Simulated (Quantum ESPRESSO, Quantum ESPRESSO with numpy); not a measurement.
# NaMgBr3 (invented, perovskite type): band edges, effective masses and transport, part 6 of 6

Aim: where do the bands of NaMgBr3 (invented, perovskite type) have their extrema, how heavy are electrons and holes, and what Seebeck coefficient follows?

Quantum ESPRESSO 7.5; DFT PBE, scalar-relativistic, plane waves, GBRV ultrasoft pseudopotentials.

So far. Step 6 (Bands along a path): On this path the gap is indirect, 2.74 eV, with the valence top at R and the conduction bottom at Γ. The least direct gap is 3.27 eV. Step 7 (Effective masses): The refined gap is 2.744 eV, within a few meV of the value on the ground-state mesh. The valence top is threefold here, which spin–orbit coupling would split.

## Step 8: Transport from the interpolated bands

The bands are interpolated by star functions and summed on a fine mesh. With rigid bands and one relaxation time τ, the Seebeck coefficient is free of τ and the conductivities scale with it.

This step: DFT PBE, scalar-relativistic, plane waves, GBRV ultrasoft pseudopotentials (Quantum ESPRESSO with numpy post-processing).

This step gave:

```yaml
hole_density_of_states_mass_at_300_k: 6.43 m_e, all valleys
electron_density_of_states_mass_at_300_k: 0.264 m_e, all valleys; rough where light
gap_used: 2.744 eV
```

Rigid bands, constant relaxation time; rows that the mesh does not resolve are left out; x, y and z agree. Transport, by row, the first 40 of 48 rows:

```
T (K)  doping (cm^-3, + holes)  mu - E_VBM (eV)  S x (uV/K)  sigma/tau x (1/(Ω m s))  kappa_e/tau x (W/(m K s))  S² sigma/tau x (W/(m K² s))  R_H, B along z (cm³/C)  Lorenz number (1e-8 V²/K²)  conductivity mass (m_e)  minority/majority carriers  mean S with tau ~ 1/DOS (uV/K)
  300                 -1.00e21            3.551       -18.6                  6.12e19                    4.46e14                      2.11e10                -0.00623                        2.43                    0.461                    9.00e-61                            -6.9
  300                 -3.00e20             3.24       -27.9                  2.22e19                    1.66e14                      1.73e10                 -0.0208                         2.5                    0.381                    5.00e-55                            12.2
  300                 -1.00e20            3.012       -39.2                  8.68e18                    6.18e13                      1.33e10                 -0.0625                        2.37                    0.325                    1.00e-50                           -16.9
  300                 -3.00e19            2.868       -81.1                  2.88e18                    1.91e13                      1.89e10                  -0.208                        2.21                    0.294                    9.20e-48                           -54.3
  300                 -1.00e19            2.797      -143.9                  1.00e18                    6.10e12                      2.08e10                  -0.624                        2.02                    0.281                    4.30e-46                          -103.9
  300                 -3.00e18            2.749      -232.8                  3.06e17                    1.77e12                      1.66e10                   -2.09                        1.92                    0.276                    9.10e-45                            -187
  300                 -1.00e18            2.715      -322.4                  1.03e17                    5.80e11                      1.07e10                   -6.26                        1.88                    0.274                    1.00e-43                          -275.3
  300                 -1.00e17            2.653      -518.5                  1.03e16                    5.76e10                       2.77e9                   -62.6                        1.86                    0.273                    1.10e-41                          -470.7
  300                  1.00e17            0.215       902.9                  1.90e15                     8.41e9                       1.55e9                    51.3                        1.47                     1.48                    1.10e-41                           888.3
  300                  1.00e18           0.1555       704.5                  1.90e16                    8.41e10                       9.45e9                    5.13                        1.47                     1.48                    1.10e-43                           689.9
  300                  3.00e18            0.127       609.8                  5.71e16                    2.52e11                      2.12e10                    1.71                        1.47                     1.48                    1.20e-44                           595.3
  300                  1.00e19           0.0957       506.1                  1.90e17                    8.42e11                      4.87e10                   0.513                        1.48                     1.48                    1.10e-45                           491.6
  300                  3.00e19           0.0668       411.5                  5.70e17                    2.54e12                      9.66e10                   0.171                        1.48                     1.48                    1.20e-46                           397.3
  300                  1.00e20           0.0338       308.1                  1.89e18                    8.57e12                      1.80e11                  0.0512                        1.51                     1.49                    1.00e-47                           294.7
  300                  3.00e20          1.00e-4       214.7                  5.62e18                    2.66e13                      2.59e11                  0.0171                        1.58                      1.5                    9.00e-49                           203.1
  300                  1.00e21           -0.051       117.8                  1.80e19                    9.75e13                      2.49e11                 0.00513                        1.81                     1.57                    3.80e-50                           109.9
  600                 -1.00e21            3.546       -36.4                  6.09e19                    8.74e14                      8.05e10                -0.00624                        2.39                    0.463                    1.60e-30                           -13.9
  600                 -3.00e20            3.226       -54.9                  2.20e19                    3.32e14                      6.63e10                 -0.0209                        2.52                    0.384                    2.50e-27                             3.2
  600                 -1.00e20            3.002       -78.9                  8.52e18                    1.17e14                      5.31e10                 -0.0627                        2.29                    0.331                    5.90e-25                           -37.7
  600                 -3.00e19            2.848        -144                  2.78e18                    3.41e13                      5.78e10                  -0.209                        2.04                    0.304                    3.80e-23                          -101.1
  600                 -1.00e19             2.76      -223.8                  9.58e17                    1.11e13                      4.80e10                  -0.627                        1.92                    0.294                    6.20e-22                            -176
  600                 -3.00e18            2.687      -321.7                  2.91e17                    3.27e12                      3.01e10                   -2.09                        1.87                     0.29                    8.60e-21                          -271.3
  600                 -1.00e18            2.626      -414.6                  9.74e16                    1.08e12                      1.67e10                   -6.27                        1.86                    0.289                    8.30e-20                          -363.4
  600                 -1.00e17            2.506      -612.2                  9.75e15                    1.08e11                       3.66e9                   -62.7                        1.85                    0.289                    8.60e-18                          -560.7
  600                  1.00e17           0.4738       967.2                  1.76e15                    1.52e10                       1.65e9                    50.4                        1.44                      1.6                    8.60e-18                           954.3
  600                  1.00e18           0.3547       768.7                  1.76e16                    1.52e11                      1.04e10                    5.04                        1.44                      1.6                    8.60e-20                           755.8
  600                  3.00e18           0.2978       674.1                  5.28e16                    4.56e11                      2.40e10                    1.68                        1.44                      1.6                    9.50e-21                           661.2
  600                  1.00e19           0.2354       570.3                  1.76e17                    1.52e12                      5.72e10                   0.504                        1.44                      1.6                    8.50e-22                           557.5
  600                  3.00e19           0.1782       475.7                  5.27e17                    4.57e12                      1.19e11                   0.168                        1.45                      1.6                    9.40e-23                           462.9
  600                  1.00e20           0.1143       372.1                  1.75e18                    1.53e13                      2.43e11                  0.0504                        1.46                     1.61                    8.20e-24                           359.4
  600                  3.00e20           0.0527         278                  5.22e18                    4.67e13                      4.03e11                  0.0167                        1.49                     1.62                    8.30e-25                           265.5
  600                  1.00e21          -0.0268       176.7                  1.70e19                    1.64e14                      5.30e11                 0.00496                        1.61                     1.66                    5.40e-26                           164.4
  900                 -1.00e21            3.538       -53.8                  6.04e19                    1.28e15                      1.75e11                -0.00626                        2.35                    0.467                    2.40e-20                           -18.2
  900                 -3.00e20            3.206       -81.9                  2.17e19                    4.86e14                      1.45e11                  -0.021                        2.49                     0.39                    5.70e-18                           -10.1
  900                 -1.00e20            2.981        -118                  8.28e18                    1.71e14                      1.15e11                  -0.063                         2.3                     0.34                    3.10e-16                           -58.8
  900                 -3.00e19            2.815      -193.1                  2.67e18                    4.97e13                      9.96e10                   -0.21                        2.07                    0.317                    9.00e-15                          -137.4
  900                 -1.00e19            2.705      -278.3                  9.13e17                    1.62e13                      7.07e10                   -0.63                        1.98                    0.309                    1.10e-13                          -221.6
  900                 -3.00e18            2.603      -378.5                  2.76e17                    4.83e12                      3.96e10                    -2.1                        1.94                    0.306                    1.40e-12                            -321
  900                 -1.00e18            2.515      -472.1                  9.24e16                    1.61e12                      2.06e10                    -6.3                        1.93                    0.305                    1.30e-11                          -414.4
  900                 -1.00e17            2.335      -670.1                  9.25e15                    1.60e11                       4.15e9                     -63                        1.93                    0.305                     1.30e-9                          -612.3
```

Mean of the diagonal. Table of Seebeck coefficient by p-type doping:

```
p-type doping (cm^-3)  300 K (μV/K)  600 K (μV/K)  900 K (μV/K)
               1.0e17           903           967          1005
               1.0e18           704           769           807
               3.0e18           610           674           712
               1.0e19           506           570           608
               3.0e19           412           476           514
               1.0e20           308           372           410
               3.0e20           215           278           316
               1.0e21           118           177           214
```

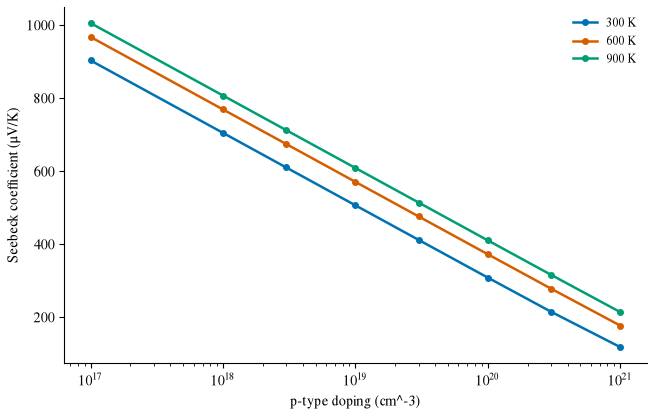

Seebeck coefficient against p-type doping.

The density of states has structure finer than the step of the table below, so its rows give means over 0.5 eV, whole bins alone (the curve runs from -1.5 to 4.24 eV). Peaks (eV: height): -1.22: 11.8, -0.54: 12.7.

The density of states by energy, zero at the valence-band maximum; means over each step:

```
energy (eV)  density of states (states/eV/cell)
       -1.0                                6.71
       -0.5                                7.59
        0.0                                1.66
        0.5                                   0
        1.0                                   0
        1.5                                   0
        2.0                                   0
        2.5                              2.8e-4
        3.0                              0.0915
        3.5                               0.410
```

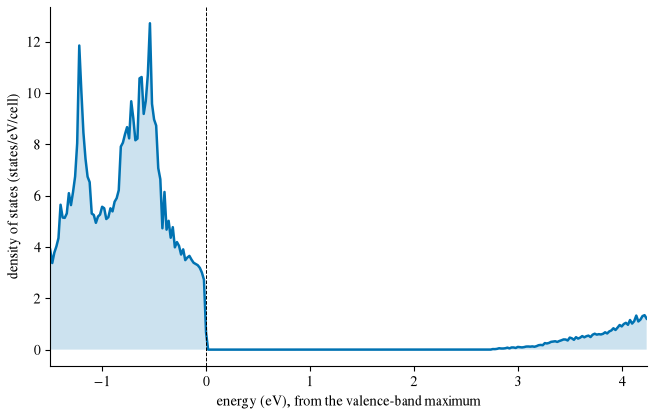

Density of states, plotted against energy.

Settings: bands on 10×10×10 points, 416 star functions (5 a point), sums on 70×70×70; no shift of the gap.

The thermal density-of-states mass of electrons, 0.26 mₑ, agrees with 0.26 mₑ from the curvature and the valley count.

## Step 9: Summary of results

* gap: 2.744 eV, indirect
* valence-band maximum: R
* conduction-band minimum: Γ
* electron masses (mₑ): 0.264, 0.264, 0.264
* hole masses along [100], from the top branch down (mₑ): 45.3, 0.723, 0.723
* hole masses along [111], from the top branch down (mₑ): 1.74, 0.903, 0.903
* Seebeck coefficient at 300 K, n-type 1e19 cm⁻³ (x, y, z): -144, -144, -144 µV/K
* Seebeck coefficient at 300 K, p-type 1e19 cm⁻³ (x, y, z): 506, 506, 506 µV/K

In words: NaMgBr3 (invented, perovskite type) has an indirect gap of 2.74 eV at this level, from R to Γ, with conductivity masses of 0.26 mₑ (from the curvature) for electrons and 1.5 mₑ (thermal average) for holes. The conduction valley is nearly isotropic. The valence top is 3-fold degenerate, so holes have several branches whose masses depend on direction. Spin–orbit coupling, left out here, would split a branch off, which lowers the hole density of states and the p-type Seebeck coefficient. At 1e20 cm⁻³ and 300 K the power factor over τ is larger for holes, by a factor of 14; equal relaxation times are assumed, which favours heavy bands. Between 1e17 and 1e18 cm⁻³ the Seebeck coefficient of holes falls by 198 µV/K, the (k/e) ln 10 = 198 µV/K a decade of a non-degenerate gas. At 300 K and 1e18 cm⁻³ the holes give a Lorenz number of 1.47e-8 V²/K², against 1.86e-8 for one parabolic band: bands that are flat along one direction or narrow against kT pull it down (1.49e-8 in two dimensions). Semilocal functionals usually give gaps that are too small, and light masses that are too light along with them. Spin–orbit coupling is left out, which can shift and split bands of the heavier elements. The structure was built on a prototype and is not known to exist; its stability against other structures was not tested. A zone-centre mode is imaginary: this structure is unstable and would distort.

Measured cost of this study's runs, whether or not they are used above (Quantum ESPRESSO's pw.x, PBE, NaMgBr3, 5 atoms, cutoff 45 Ry), all on 4 MPI ranks of Arm Neoverse V1, shared host:

| run | k-mesh | dense mesh | runs | wall time |
| --- | --- | --- | --- | --- |
| SCF | 4×4×4 | – | 2 | 12 to 15 s each |
| cell relaxation | 4×4×4 | – | 1 | 74 s |
| states at fixed density | 10×10×10 | 10×10×10 | 1 | 30 s |
| bands at fixed density | – | – | 2 | 27 s to 1.7 min each |

Each time is that of one step. Some steps read the files of earlier runs, which need not all be listed here.

[Launcher and loader lines and one remark on files are left out of these logs.]

[Logs are printed without paths, hosts, clocks, repeated set-up lines and the standing remarks that a program may print on its own settings, such as how far it seeks lower states.]

[Hosts, paths, dates, database ids (printed as entryN), source tags and the programs' standing remarks are cut or masked in the printed files.]
